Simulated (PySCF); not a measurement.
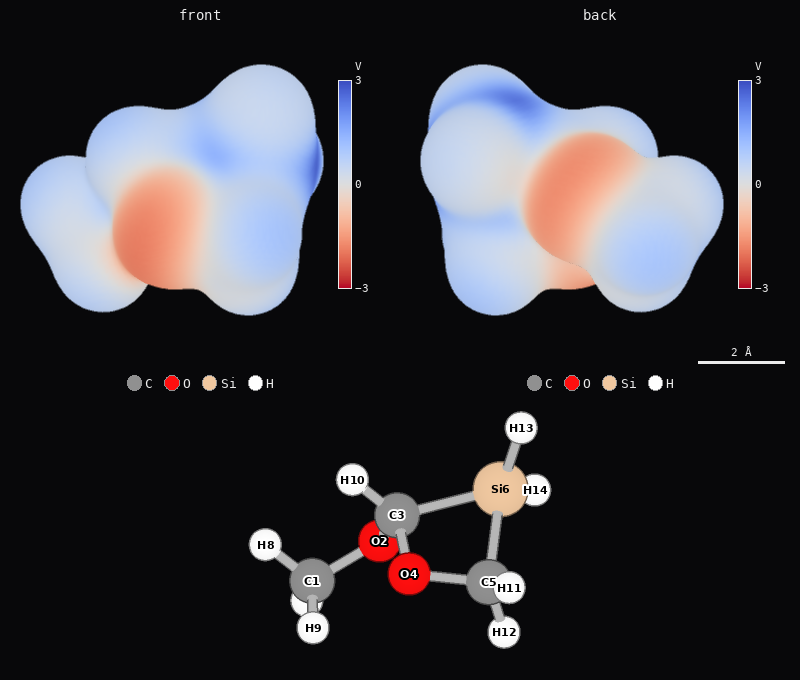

*C₃H₈O₂Si (SMILES CO[C@H]1OC[SiH2]1). The electrostatic potential painted on the density surface at 0.004 e/bohr³, seen from the front and from behind; red is negative and blue positive. The bare structure is drawn below in the same view.*

Geometry: GFN2-xTB.

Computed with PBE0/pcSseg-1, SCF density, gas phase, non-relativistic in PySCF.

The calculation's input:

```
{"job": {"kind": "nmr", "xc": "PBE0", "basis": "pcSseg-1"}, "charge": 0, "multiplicity": 1}
C      2.223699    -0.147901     0.176643
O      1.000128     0.453919     0.542458
C      0.070659     0.530669    -0.503299
O     -0.342405    -0.751003    -0.964410
C     -1.560190    -0.967873    -0.229459
Si    -1.641509     0.879595     0.300091
H      2.826555    -0.205134     1.080837
H      2.739087     0.456926    -0.579245
H      2.056272    -1.151127    -0.225303
H      0.494322     1.087544    -1.351882
H     -2.322044    -1.361723    -0.905375
H     -1.397189    -1.695863     0.571115
H     -2.555205     1.679884    -0.513403
H     -1.592857     1.191616     1.720604
```

Launched as:

```sh
OMP_NUM_THREADS=1 python probes_run.py task.json out
```

Q: Describe the electrostatic potential map.

A: The most negative region (about −1.8 V) lies over O4, the most positive (about +2.4 V) over Si6. O4 is a likely acceptor of a hydrogen bond.

Q: How polar is the molecule by this calculation?

A: Its dipole moment is 0.93 D.

The PBE0/pcSseg-1 NMR shielding run behind this (14 atoms in its input) took 70 s (wall time) on one thread of Intel Xeon at 2.5 GHz, with a peak memory of 0.71 GiB. The host was shared with other jobs.
